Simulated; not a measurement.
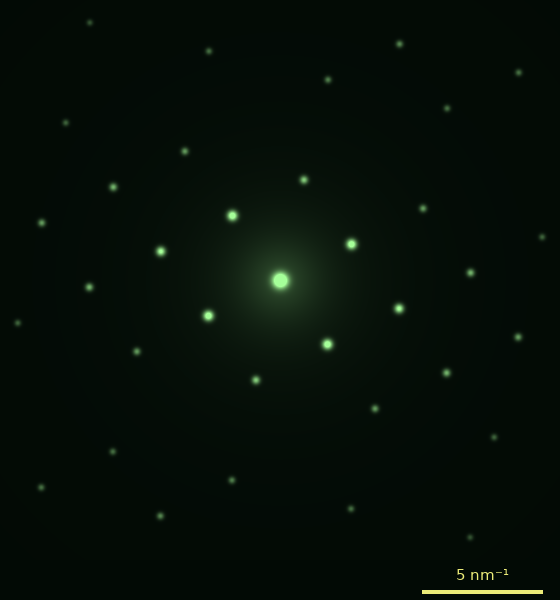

Kinematic zone-axis pattern, calculated for 200 keV electrons with B = 0.3 Å².

Phase: Ca, space group P6_3/mmc (No. 194), a = 3.91 Å, c = 6.40 Å (hexagonal axes). Structure: the geometry relaxed at fixed volume with DFT PBE, spin-orbit coupling, plane waves, PAW; the starting structure was generated, so it need not be a known form of this composition.

```cif
data_structure
_symmetry_space_group_name_H-M 'P6_3/mmc'
_symmetry_Int_Tables_number 194
_cell_length_a 3.9090
_cell_length_b 3.9090
_cell_length_c 6.3994
_cell_angle_alpha 90.000
_cell_angle_beta 90.000
_cell_angle_gamma 120.000
_cell_volume 84.68
loop_
_atom_site_label
_atom_site_type_symbol
_atom_site_symmetry_multiplicity
_atom_site_Wyckoff_symbol
_atom_site_fract_x
_atom_site_fract_y
_atom_site_fract_z
_atom_site_occupancy
Ca1 Ca 2 d 0.33333 0.66667 0.75000 1
```

### Determine the zone axis from the geometry of the pattern.

The spots form a centred rectangular net with both shortest vectors at d = 2.99 Å, 80.1° apart. They index as 0 1 -1 and -1 1 1, so the zone axis is [211] (or an equivalent direction of <211>).

### Which reflections of this zone are missing, and why?

A glide plane extinguishes reflections such as 1 1 -3, 2 -1 -3; reflections such as 0 3 -3, 3 -3 -3, 1 -5 3 are allowed by the space group but vanish because the atoms sit on special positions. In a thicker crystal double diffraction can put intensity into those places emptied by glide planes or screw axes that lie on the net of the visible spots, but never into those emptied by centring.

The PBE fixed-volume relaxation with spin-orbit coupling behind this (2 atoms in its input) took 19 s of wall time on 4 threads (processor not recorded). The program was a development build.
